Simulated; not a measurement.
# CdCl: one candidate structure

Aim: relax CdCl from this start, zinc blende type (F-43m, No. 216), and see where it ends.

Method: DFT PBE, scalar-relativistic, plane waves, PAW.

### Step 1. Starting point

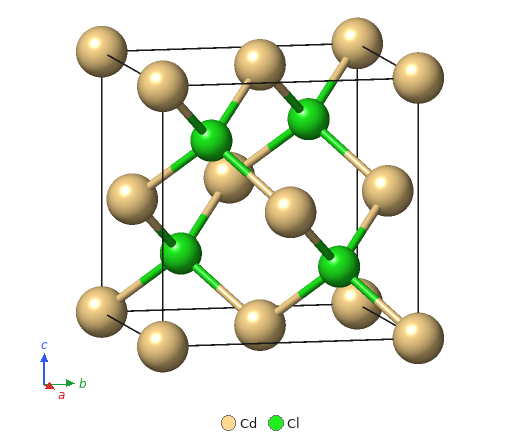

Start, viewed slightly off an axis; cadmium orange, chlorine green. Atoms on the faces are drawn again on the opposite ones. The cell drawn here is the conventional one.

Coordinates:

```xyz
2
Lattice="0.0000 3.0289 3.0289 3.0289 0.0000 3.0289 3.0289 3.0289 0.0000" Properties=species:S:1:pos:R:3 pbc="T T T"
Cd    0.0000    0.0000    0.0000
Cl    4.5434    4.5434    4.5434
```

This is candidate A: zinc blende type (F-43m, No. 216).

### Step 2. Quick check of gap, pressure and forces (candidate A)

File input.yaml:

```yaml
crystal:
  lattice:
    - [0.0, 3.0289341289, 3.0289341289]
    - [3.0289341289, 0.0, 3.0289341289]
    - [3.0289341289, 3.0289341289, 0.0]
  atoms:
    - { symbol: Cd, position: [0.0, 0.0, 0.0] }
    - { symbol: Cl, position: [0.75, 0.75, 0.75] }
basis:
  ecutwfc: 420
kpoints:
  mp_grid: { grid: [6, 6, 6] }
hamiltonian:
  xc: pbe
scf:
  occupations: { method: gaussian, width: 0.1 }
  lower_state_search: "off"
output:
  forces: true
  stress: true
  eigenvalues: true
```

Command:

```bash
> dft run input.yaml --threads 1 --pin off --max-ram 2560MiB --backend cpu --events-out ev --progress --plain --runs-dir out
```

Standard output, cut to the lines that bear on the results:

```text
Warning: RAYON_NUM_THREADS=1 ignored (pool sized by the plan → 1); use --threads N
[...]
Pseudopotentials: kind: paw
Pseudopotential: Cd, paw, valence charge 20, recommended cutoff 420 eV (normal), Cd.paw
Pseudopotential: Cl, paw, valence charge 7, recommended cutoff 420 eV (normal), Cl.paw
Functional definition: PBE
[...]
Crystal: 2 atoms, lattice volume = 55.578 Å³
Basis set: ecut = 420 eV, 1067 PW (Γ), exchange–correlation on 60×60×60 points (8 copies of the dense FFT grid, shifted against one another)
Bands: 18, of which v1, the nominal top of the filled ones, is band 14 counted from 1 (13 counted from 0)
Symmetry: 24 space group operations
Space group: F-43m (ITA 216), of the structure as read, at distance tolerance 3.8e-5 Å
[...]
SCF converged after 6 iterations
Free energy (F): -9334.405619 eV
[...]
E sigma→0 (E₀):  -9334.402246 eV
Entropy (-TS):   -0.006746 eV (-3.373 meV/atom)
Fermi energy:    8.045474 eV
[...]
--- Forces (eV/Å), atoms counted from 1 ---
  atom   1  Cd     0.00000000    -0.00000000    -0.00000000
  atom   2  Cl    -0.00000000     0.00000000     0.00000000
[...]
--- Stress (GPa, compression-positive) ---
        8.096911       0.000000      -0.000000
        0.000000       8.096911       0.000000
       -0.000000       0.000000       8.096911
  P = ⅓ Tr σ = 8.0969 GPa (80.969 kbar)
--- Band table (eV; the first three rows and the last of 16) ---
  k-point 0: bands = ["-95.4593", "-56.5302", "-56.5302", "-56.5302", "-9.7778", "-1.8635", "-1.8635", "-1.8635", "-1.3870", "-1.3870", "3.3252", "3.3252", "3.3252", "5.1460", "12.0475", "12.0475", "12.0475", "16.2796"]
[...]
```

Run time: 0.77 s. Hardware: 1 thread of Intel Xeon 6975P-C (Granite Rapids), shared host; peak memory 0.35 GiB.

The probe gives pressure 8.1 GPa, largest force 0.00 eV/Å, gap on this mesh none (metal). Stress or forces are large, so a loose relaxation on a coarse mesh comes first.

### Step 3. A loose first relaxation (candidate A)

Edit input.yaml of step 2 so:

```diff
@@ -21 +21,6 @@
   eigenvalues: true
+relax:
+  adjacent_minimum: "off"
+  f_tol: 0.04
+  max_steps: 70
+  cell: { stress_tol: 0.4 }
```

Command:

```bash
> dft run input.yaml --threads 1 --pin off --max-ram 2560MiB --backend cpu --events-out ev --progress --plain --runs-dir out
```

Standard output:

```text
Warning: RAYON_NUM_THREADS=1 ignored (pool sized by the plan → 1); use --threads N
Engine: dft, x86_64-unknown-linux-gnu
[... 4 set-up lines as earlier in the session ...]
  parameter kappa = 0.804
  parameter beta = 0.06672455060314922
  exchange = pbe_x(kappa = kappa, mu = beta*pi^2/3)
  correlation = pbe_c(beta = beta)
Crystal: 2 atoms, lattice volume = 55.578 Å³
Basis set: ecut = 420 eV, 1067 PW (Γ), exchange–correlation on 60×60×60 points (8 copies of the dense FFT grid, shifted against one another)
Bands: 18, of which v1, the nominal top of the filled ones, is band 14 counted from 1 (13 counted from 0)
[... 2 set-up lines as earlier in the session ...]
k-points: 16 of 216 (time reversal used)
Non-local potential: Cd, projectors of the file, l = 0: 3, l = 1: 2, l = 2: 2, l = 3: 1
Non-local potential: Cl, projectors of the file, l = 0: 2, l = 1: 2, l = 2: 2
PAW form: soft (Blöchl's): semilocal exchange-correlation on the pseudo side does not see the compensation charge
PAW one-centre angular grid: Cd, 590 points (default); XC on 64 Gauss nodes
PAW one-centre angular grid: Cl, 110 points (default); XC on 64 Gauss nodes
Initial density: superposition of atomic densities (neutral atoms: chi_scale 0, normalization atom), corrected by the library's trained network
Initial wavefunctions: pseudopotential atomic-orbital guess
Functional: x = pbe(κ = 0.804, μ = 0.2195149727645171), c = pbe(β = 0.06672455060314922)
SCF iter   1: F=—  HF=-9334.404143 eV  |F-HF|=—  |Δ(HF+E_count)|=         —  Δρ=2.07e-3  dr2=4.18e-3  ethr=1.77e-3  ⟨swp⟩=5.1  Hψ=1343  notcnv=0
preconditioner: auto → LDOS  [insulator: Δε(μ)=0.248 eV  Ē_g=12.912 eV  σ=0.100 eV  W_gap=0.65  n_scr=14 (ndim 8)  ℏωp=21.7 eV  f_vac=0.176  D(μ)=1.36/eV (n_scr^D=14)  ε∞_Penn≈3.8  β→1.0]
SCF iter   2: F=—  HF=-9334.405740 eV  |F-HF|=—  |Δ(HF+E_count)|=   1.60e-3  Δρ=1.96e-3  dr2=1.55e-3  ethr=1.55e-5  ⟨swp⟩=2.2  Hψ=612  notcnv=0
SCF iter   3: F=—  HF=-9334.405737 eV  |F-HF|=—  |Δ(HF+E_count)|=   3.26e-6  Δρ=1.12e-3  dr2=6.23e-4  ethr=5.74e-6  ⟨swp⟩=2.0  Hψ=501  notcnv=0
SCF iter   4: F=—  HF=-9334.405617 eV  |F-HF|=—  |Δ(HF+E_count)|=   1.20e-4  Δρ=2.79e-4  dr2=5.48e-5  ethr=2.31e-6  ⟨swp⟩=2.4  Hψ=475  notcnv=0
SCF iter   5: F=—  HF=-9334.405619 eV  |F-HF|=—  |Δ(HF+E_count)|=   1.55e-6  Δρ=5.39e-5  dr2=2.27e-6  ethr=2.03e-7  ⟨swp⟩=2.0  Hψ=421  notcnv=0
SCF iter   6: F=-9334.405619 eV  HF=-9334.405619 eV  |F-HF|=4.34e-8  |Δ(HF+E_count)|=   6.60e-8  Δρ=1.03e-5  dr2=8.20e-8  ethr=3.70e-10  ⟨swp⟩=4.8  Hψ=1330  notcnv=0
SCF 1 converged in 6 iterations: F = -9334.405619 eV  dr2 = 8.20e-8
relax step   1: F+E_penalty+E_count = -9334.40561854 eV  Δ(F+E_penalty+E_count) = +0.000e0 eV  max|allowed force component| = 2.591e-16 eV/Å  Δτ_max = 0.0000 Å  P = +8.097 GPa  Ω = 55.578 Å³  (6 SCF iters, dr2 threshold 1.00e-7 eV, accepted)
Crystal: 2 atoms, lattice volume = 64.108 Å³
Basis set: ecut = 420 eV, 1243 PW (Γ), exchange–correlation on 60×60×60 points (8 copies of the dense FFT grid, shifted against one another)
Initial density: handed on by an earlier stage of this run
Initial wavefunctions: those handed on with the density
iter 1 solved again at ethr=1.19e-4 eV; its pass at ethr=3.10e-3 eV (dr2=3.21e-2 eV) is discarded
SCF iter   1: F=—  HF=-9334.677999 eV  |F-HF|=—  |Δ(HF+E_count)|=         —  Δρ=4.59e-3  dr2=3.18e-2  ethr=1.19e-4  ⟨swp⟩=1.0  Hψ=1832  notcnv=0
preconditioner: auto → LDOS  [insulator: Δε(μ)=0.157 eV  Ē_g=12.378 eV  σ=0.100 eV  W_gap=0.60  n_scr=14 (ndim 8)  ℏωp=20.2 eV  f_vac=0.218  D(μ)=1.59/eV (n_scr^D=14)  ε∞_Penn≈3.7  β→1.0]
SCF iter   2: F=—  HF=-9334.668409 eV  |F-HF|=—  |Δ(HF+E_count)|=   9.59e-3  Δρ=3.55e-3  dr2=7.78e-3  ethr=1.18e-4  ⟨swp⟩=2.0  Hψ=496  notcnv=0
SCF iter   3: F=—  HF=-9334.668664 eV  |F-HF|=—  |Δ(HF+E_count)|=   2.54e-4  Δρ=3.44e-3  dr2=6.62e-3  ethr=2.88e-5  ⟨swp⟩=2.0  Hψ=577  notcnv=0
SCF iter   4: F=—  HF=-9334.666194 eV  |F-HF|=—  |Δ(HF+E_count)|=   2.47e-3  Δρ=3.30e-4  dr2=4.62e-5  ethr=2.45e-5  ⟨swp⟩=2.4  Hψ=493  notcnv=0  defer=1
SCF iter   5: F=—  HF=-9334.666225 eV  |F-HF|=—  |Δ(HF+E_count)|=   3.13e-5  Δρ=4.49e-5  dr2=1.77e-6  ethr=1.71e-7  ⟨swp⟩=3.0  Hψ=468  notcnv=0  defer=1
SCF iter   6: F=-9334.666227 eV  HF=-9334.666227 eV  |F-HF|=2.57e-8  |Δ(HF+E_count)|=   1.98e-6  Δρ=8.94e-6  dr2=1.05e-7  ethr=7.41e-10  ⟨swp⟩=7.0  Hψ=1396  notcnv=0
SCF 2 converged in 6 iterations: F = -9334.666227 eV  dr2 = 1.05e-7
relax step   2: F+E_penalty+E_count = -9334.66622692 eV  Δ(F+E_penalty+E_count) = -2.606e-1 eV  max|allowed force component| = 3.099e-16 eV/Å  Δτ_max = 0.0000 Å  P = +2.404 GPa  Ω = 64.108 Å³  energy of the carried Pulay correction = -1.502e-3 eV  (6 SCF iters, dr2 threshold 2.00e-7 eV, accepted)
Crystal: 2 atoms, lattice volume = 68.542 Å³
Basis set: ecut = 420 eV, 1363 PW (Γ), exchange–correlation on 60×60×60 points (8 copies of the dense FFT grid, shifted against one another)
iter 1 solved again at ethr=3.69e-5 eV; its pass at ethr=3.10e-3 eV (dr2=9.96e-3 eV) is discarded
SCF iter   1: F=—  HF=-9334.709785 eV  |F-HF|=—  |Δ(HF+E_count)|=         —  Δρ=2.34e-3  dr2=9.22e-3  ethr=3.69e-5  ⟨swp⟩=1.0  Hψ=1640  notcnv=0
preconditioner: auto → LDOS  [insulator: Δε(μ)=0.134 eV  Ē_g=12.216 eV  σ=0.100 eV  W_gap=0.56  n_scr=14 (ndim 8)  ℏωp=19.6 eV  f_vac=0.243  D(μ)=1.79/eV (n_scr^D=14)  ε∞_Penn≈3.6  β→1.0]
SCF iter   2: F=—  HF=-9334.707144 eV  |F-HF|=—  |Δ(HF+E_count)|=   2.64e-3  Δρ=1.99e-3  dr2=2.66e-3  ethr=3.41e-5  ⟨swp⟩=2.1  Hψ=408  notcnv=0
SCF iter   3: F=—  HF=-9334.707124 eV  |F-HF|=—  |Δ(HF+E_count)|=   1.99e-5  Δρ=1.79e-3  dr2=2.10e-3  ethr=9.86e-6  ⟨swp⟩=2.0  Hψ=494  notcnv=0
SCF iter   4: F=—  HF=-9334.706368 eV  |F-HF|=—  |Δ(HF+E_count)|=   7.56e-4  Δρ=1.77e-4  dr2=1.55e-5  ethr=7.78e-6  ⟨swp⟩=2.4  Hψ=496  notcnv=0
SCF iter   5: F=—  HF=-9334.706383 eV  |F-HF|=—  |Δ(HF+E_count)|=   1.59e-5  Δρ=2.36e-5  dr2=5.07e-7  ethr=5.74e-8  ⟨swp⟩=2.6  Hψ=490  notcnv=0
SCF iter   6: F=-9334.706384 eV  HF=-9334.706384 eV  |F-HF|=4.84e-9  |Δ(HF+E_count)|=   5.91e-7  Δρ=5.02e-6  dr2=3.01e-8  ethr=7.41e-10  ⟨swp⟩=5.9  Hψ=1279  notcnv=0
SCF 3 converged in 6 iterations: F = -9334.706384 eV  dr2 = 3.01e-8
relax step   3: F+E_penalty+E_count = -9334.70638408 eV  Δ(F+E_penalty+E_count) = -4.016e-2 eV  max|allowed force component| = 2.313e-16 eV/Å  Δτ_max = 0.0000 Å  P = +0.642 GPa  Ω = 68.542 Å³  energy of the carried Pulay correction = -2.202e-3 eV  (6 SCF iters, dr2 threshold 2.00e-7 eV, accepted)
Crystal: 2 atoms, lattice volume = 70.720 Å³
Basis set: ecut = 420 eV, 1411 PW (Γ), exchange–correlation on 60×60×60 points (8 copies of the dense FFT grid, shifted against one another)
iter 1 solved again at ethr=8.87e-6 eV; its pass at ethr=3.10e-3 eV (dr2=2.40e-3 eV) is discarded
SCF iter   1: F=—  HF=-9334.710767 eV  |F-HF|=—  |Δ(HF+E_count)|=         —  Δρ=1.13e-3  dr2=2.21e-3  ethr=8.87e-6  ⟨swp⟩=1.0  Hψ=1620  notcnv=0
preconditioner: auto → LDOS  [insulator: Δε(μ)=0.125 eV  Ē_g=12.148 eV  σ=0.100 eV  W_gap=0.54  n_scr=14 (ndim 8)  ℏωp=19.2 eV  f_vac=0.253  D(μ)=1.89/eV (n_scr^D=14)  ε∞_Penn≈3.5  β→1.0]
SCF iter   2: F=—  HF=-9334.710172 eV  |F-HF|=—  |Δ(HF+E_count)|=   5.95e-4  Δρ=9.97e-4  dr2=6.87e-4  ethr=8.18e-6  ⟨swp⟩=2.1  Hψ=417  notcnv=0
SCF iter   3: F=—  HF=-9334.710140 eV  |F-HF|=—  |Δ(HF+E_count)|=   3.16e-5  Δρ=8.05e-4  dr2=4.85e-4  ethr=2.54e-6  ⟨swp⟩=2.0  Hψ=485  notcnv=0
SCF iter   4: F=—  HF=-9334.709960 eV  |F-HF|=—  |Δ(HF+E_count)|=   1.80e-4  Δρ=8.68e-5  dr2=4.10e-6  ethr=1.80e-6  ⟨swp⟩=2.4  Hψ=485  notcnv=0
SCF iter   5: F=—  HF=-9334.709972 eV  |F-HF|=—  |Δ(HF+E_count)|=   1.18e-5  Δρ=1.12e-5  dr2=1.13e-7  ethr=7.41e-10  ⟨swp⟩=4.0  Hψ=1438  notcnv=0
SCF iter   6: F=-9334.709972 eV  HF=-9334.709972 eV  |F-HF|=1.18e-9  |Δ(HF+E_count)|=   1.38e-7  Δρ=2.18e-6  dr2=6.60e-9  ethr=4.17e-10  ⟨swp⟩=2.0  Hψ=998  notcnv=0
SCF 4 converged in 6 iterations: F = -9334.709972 eV  dr2 = 6.60e-9
relax step   4: F+E_penalty+E_count = -9334.70997203 eV  Δ(F+E_penalty+E_count) = -3.588e-3 eV  max|allowed force component| = 2.267e-16 eV/Å  Δτ_max = 0.0000 Å  P = -0.050 GPa  Ω = 70.720 Å³  energy of the carried Pulay correction = -2.528e-3 eV  (6 SCF iters, dr2 threshold 2.00e-7 eV, accepted)
Basis set: ecut = 420 eV, 1411 PW (Γ), exchange–correlation on 64×64×64 points (8 copies of the dense FFT grid, shifted against one another)
Initial wavefunctions: pseudopotential atomic-orbital guess (no wavefunctions were taken with the density)
iter 1 solved again at ethr=6.47e-8 eV; its pass at ethr=3.10e-3 eV (dr2=1.75e-5 eV) is discarded
SCF iter   1: F=—  HF=-9334.712682 eV  |F-HF|=—  |Δ(HF+E_count)|=         —  Δρ=2.53e-4  dr2=5.25e-6  ethr=6.47e-8  ⟨swp⟩=3.0  Hψ=2150  notcnv=0
preconditioner: auto → LDOS  [insulator: Δε(μ)=0.128 eV  Ē_g=12.168 eV  σ=0.100 eV  W_gap=0.55  n_scr=14 (ndim 8)  ℏωp=19.2 eV  f_vac=0.256  D(μ)=1.88/eV (n_scr^D=14)  ε∞_Penn≈3.5  β→1.0]
SCF iter   2: F=—  HF=-9334.712936 eV  |F-HF|=—  |Δ(HF+E_count)|=   2.54e-4  Δρ=2.37e-5  dr2=3.44e-7  ethr=1.94e-8  ⟨swp⟩=2.0  Hψ=442  notcnv=0
SCF iter   3: F=—  HF=-9334.712930 eV  |F-HF|=—  |Δ(HF+E_count)|=   6.40e-6  Δρ=2.31e-5  dr2=2.37e-7  ethr=1.27e-9  ⟨swp⟩=2.0  Hψ=506  notcnv=0
SCF iter   4: F=—  HF=-9334.712930 eV  |F-HF|=—  |Δ(HF+E_count)|=   7.89e-8  Δρ=7.02e-6  dr2=2.35e-8  ethr=8.77e-10  ⟨swp⟩=2.0  Hψ=368  notcnv=0
SCF iter   5: F=—  HF=-9334.712930 eV  |F-HF|=—  |Δ(HF+E_count)|=   6.06e-9  Δρ=1.90e-6  dr2=1.66e-9  ethr=8.72e-11  ⟨swp⟩=2.0  Hψ=396  notcnv=0
SCF iter   6: F=-9334.712930 eV  HF=-9334.712930 eV  |F-HF|=2.36e-11  |Δ(HF+E_count)|=  3.42e-10  Δρ=2.96e-7  dr2=3.86e-11  ethr=4.74e-12  ⟨swp⟩=4.0  Hψ=926  notcnv=0
SCF 5 converged in 6 iterations: F = -9334.712930 eV  dr2 = 3.86e-11
relax step   5: F+E_penalty+E_count = -9334.71292967 eV  Δ(F+E_penalty+E_count) = -2.958e-3 eV  max|allowed force component| = 2.082e-16 eV/Å  Δτ_max = 0.0000 Å  P = +0.020 GPa  Ω = 70.720 Å³  stress off target by 2.03e-2 GPa  SCF on the basis re-selected at this cell (its energy is not comparable with the rows above)  (6 SCF iters)
basis re-selected at this cell: Δ(F+E_penalty+E_count) = -2.958e-3 eV, ΔP = +0.070 GPa vs the last step (what re-selecting the basis moved, of the pressure what is left beyond the Pulay correction that the steps carried, after the strain that the cell walked since its last selection, with what the two solves' SCF thresholds leave and, on support functions, any second-order correction that the steps lacked; it is no measure of the basis error at this ecutwfc). The dense FFT grid was sized anew with the basis: this SCF ran on 32×32×32 points, the steps before it on 30×30×30, so part of this shift can come from that change (see relax.cell in the input reference). This SCF's stress stands 2.03e-2 GPa from its target on what of the cell is left free (relax.cell.stress_tol is 4.00e-1 GPa) and its largest allowed force component is 2.08e-16 eV/Å (relax.f_tol is 4.00e-2 eV/Å): within both
SCF converged after 6 iterations
Free energy (F): -9334.712930 eV
Harris-Foulkes:  -9334.712930 eV  (|F-HF|=2.36e-11)
Internal energy: -9334.703513 eV  (E = F + TS)
E sigma→0 (E₀):  -9334.708221 eV
Entropy (-TS):   -0.009417 eV (-4.708 meV/atom)
Fermi energy:    4.862270 eV
--- Per-component energies (eV) ---
  E_band       = -605.468449
  E_kinetic    = 664.759232
  E_local      = -4611.652460  (includes V_loc(G=0)·N_el)
  E_nonlocal   = 62.100438
  E_hartree    = 2079.578404
  E_xc         = -282.226036
  E_vxc        = -341.273876  (∫ρ·V_xc dr)
  E_paw        = -4743.142754  (= ΣΔE_a)
  E_vpaw       = -538.558359  (= ΣTr[D̂ρ^β])
  E_aug_tail   = 0.000107  (compensation charges beyond the density's cutoff)
  E_ewald      = -2504.120445
  E_smearing   = -0.009417  (= −TS)
  E_closure    = -0.000000  (closes the sum)
  Σ components = -9334.712930   (vs F -9334.712930, Δ=0.00e0)
--- Forces (eV/Å), atoms counted from 1 ---
  atom   1  Cd     0.00000000    -0.00000000    -0.00000000
  atom   2  Cl    -0.00000000     0.00000000     0.00000000
  max |Σ_I F_I| component: 1.57e-16 eV/Å
--- Stress (GPa, compression-positive) ---
        0.020313      -0.000000      -0.000000
       -0.000000       0.020313       0.000000
       -0.000000      -0.000000       0.020313
  P = ⅓ Tr σ = 0.0203 GPa (0.203 kbar)
--- Band table (eV; the first three rows and the last of 16) ---
  k-point 0: bands = ["-97.9251", "-58.9934", "-58.9934", "-58.9934", "-11.4041", "-4.0015", "-4.0015", "-4.0015", "-3.8046", "-3.8046", "0.9784", "0.9784", "0.9784", "2.5165", "9.3261", "9.3261", "9.3261", "12.4478"]
  k-point 1: bands = ["-97.9251", "-58.9934", "-58.9934", "-58.9934", "-11.3839", "-3.9859", "-3.9859", "-3.9531", "-3.8045", "-3.8045", "0.3602", "0.9148", "0.9148", "3.2138", "8.6291", "9.4676", "9.4676", "13.1482"]
  k-point 2: bands = ["-97.9251", "-58.9935", "-58.9934", "-58.9934", "-11.3433", "-3.9596", "-3.9596", "-3.8274", "-3.7984", "-3.7984", "-0.4490", "0.7912", "0.7912", "4.1430", "7.9882", "9.6064", "9.6064", "12.8762"]
  k-point 15: bands = ["-97.9251", "-58.9935", "-58.9934", "-58.9934", "-11.2969", "-3.8937", "-3.8888", "-3.8297", "-3.7900", "-3.7081", "-0.6458", "0.2628", "0.2914", "5.5324", "7.2574", "9.3857", "10.1058", "11.2951"]
--- Relaxed structure (4 steps of the walk, 4 accepted, 1 SCFs on fresh bases) ---
  F+E_penalty+E_count = -9334.71292967 eV   max|allowed force component| = 2.082e-16 eV/Å   (the final SCF, on the basis selected at the relaxed cell)
  cell:  # Å, volume = 70.7197 Å³
    - [4.2899688958784565e-33, 3.2822383499262906, 3.2822383499262906]
    - [3.2822383499262906, -1.2223964982730095e-32, 3.2822383499262906]
    - [3.2822383499262906, 3.2822383499262906, -6.313333227881383e-33]
  atoms:
    - { symbol: Cd, position: [-1.5684154867641306e-33, 1.7379739177656586e-33, 2.246649210770241e-33] }
    - { symbol: Cl, position: [0.75, 0.75, 0.75] }
```

It took 7.5 s on 1 thread of Intel Xeon 6975P-C (Granite Rapids), shared host; peak memory 0.39 GiB.

Relaxation path:

| step | E - E(step 1) (eV/cell) | largest force component (eV/Å) | pressure (GPa) | volume (Å³) |
| --- | --- | --- | --- | --- |
| 1 | 0.0000 | 0.0000 | 8.10 | 55.58 |
| 2 | -0.2606 | 0.0000 | 2.40 | 64.11 |
| 3 | -0.3008 | 0.0000 | 0.64 | 68.54 |
| 4 | -0.3044 | 0.0000 | -0.05 | 70.72 |
| 5 | -0.3073 | 0.0000 | 0.02 | 70.72 |

Step 1 is the start. Step 5 repeats the geometry before it on a plane-wave basis chosen anew for that cell, so its energy need not be comparable with the rows above.

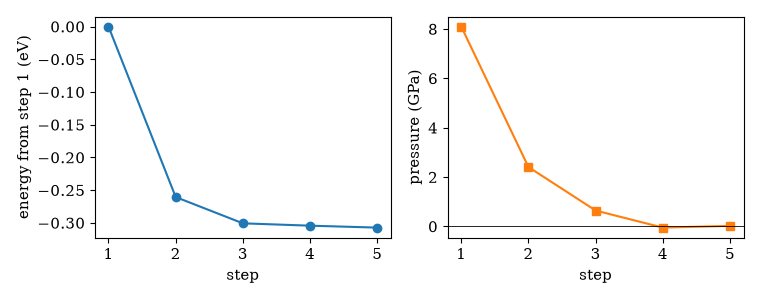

Energy and pressure along the relaxation.

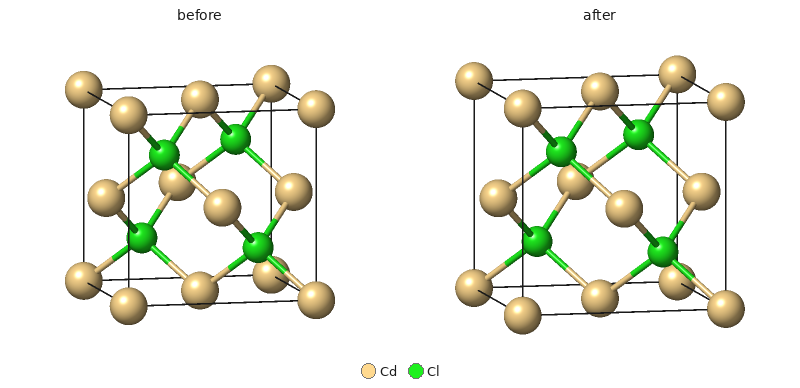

The structure before (left) and after (right) the relaxation, drawn at the same scale.

Lengths and angles in the start's conventional setting:

|  | before | after | change |
| --- | --- | --- | --- |
| a (Å) | 6.058 | 6.564 | +8.4 % |
| b (Å) | 6.058 | 6.564 | +8.4 % |
| c (Å) | 6.058 | 6.564 | +8.4 % |
| volume (Å³/atom) | 27.79 | 35.36 | +27.2 % |
| shortest distance (Å) | 2.623 | 2.843 | +8.4 % |
| space group (0.01 Å) | F-43m | F-43m | same |

The run keeps the 24 symmetry operations of the start, so it could not have lowered the symmetry.

### Step 4. Full relaxation (candidate A)

File input.yaml:

```yaml
crystal:
  lattice:
    - [0.0, 3.2822383499, 3.2822383499]
    - [3.2822383499, 0.0, 3.2822383499]
    - [3.2822383499, 3.2822383499, 0.0]
  atoms:
    - { symbol: Cd, position: [0.0, 0.0, 0.0] }
    - { symbol: Cl, position: [0.25, 0.25, 0.25] }
basis:
  ecutwfc: 420
kpoints:
  mp_grid: { grid: [14, 14, 14] }
hamiltonian:
  xc: pbe
scf:
  occupations: { method: gaussian, width: 0.1 }
output:
  forces: true
  stress: true
  eigenvalues: true
relax:
  adjacent_minimum: "off"
  f_tol: 0.01
  max_steps: 80
  cell: { stress_tol: 0.05 }
```

Command:

```bash
> dft run input.yaml --threads 1 --pin off --max-ram 2560MiB --backend cpu --events-out ev --progress --plain --runs-dir out
```

Standard output, cut to the lines that bear on the results:

```text
Warning: RAYON_NUM_THREADS=1 ignored (pool sized by the plan → 1); use --threads N
[...]
[... 4 set-up lines as earlier in the session ...]
[...]
Crystal: 2 atoms, lattice volume = 70.720 Å³
[...]
--- Relaxed structure (1 steps of the walk, 1 accepted, 1 SCFs on fresh bases) ---
  F+E_penalty+E_count = -9334.72017907 eV   max|allowed force component| = 1.434e-16 eV/Å   (the final SCF, on the basis selected at the relaxed cell)
  cell:  # Å, volume = 70.7197 Å³
    - [0.0, 3.2822383499, 3.2822383499]
    - [3.2822383499, 0.0, 3.2822383499]
    - [3.2822383499, 3.2822383499, 0.0]
  atoms:
    - { symbol: Cd, position: [0.0, 0.0, 0.0] }
    - { symbol: Cl, position: [0.25, 0.25, 0.25] }
```

Run time: 12 s. Hardware: 1 thread of Intel Xeon 6975P-C (Granite Rapids), shared host; peak memory 0.5 GiB.

Step by step:

```csv
step,energy from step 1 (eV/cell),largest force component (eV/Å),pressure (GPa),volume (Å³)
1,0.0000,0.0000,0.00,70.72
2,0.0000,0.0000,0.00,70.72
```

Step 1 is the start. Step 2 repeats the geometry before it on a plane-wave basis chosen anew for that cell, so its energy need not be comparable with the rows above.

Lengths and angles in the start's conventional setting:

|  | before | after | change |
| --- | --- | --- | --- |
| a (Å) | 6.564 | 6.564 | 0.0 % |
| b (Å) | 6.564 | 6.564 | 0.0 % |
| c (Å) | 6.564 | 6.564 | 0.0 % |
| volume (Å³/atom) | 35.36 | 35.36 | 0.0 % |
| shortest distance (Å) | 2.843 | 2.843 | 0.0 % |
| space group (0.01 Å) | F-43m | F-43m | same |

Forces and stress were held to the start's 24 operations: a distortion of lower symmetry was not tested.

[end of part 1 of 2]
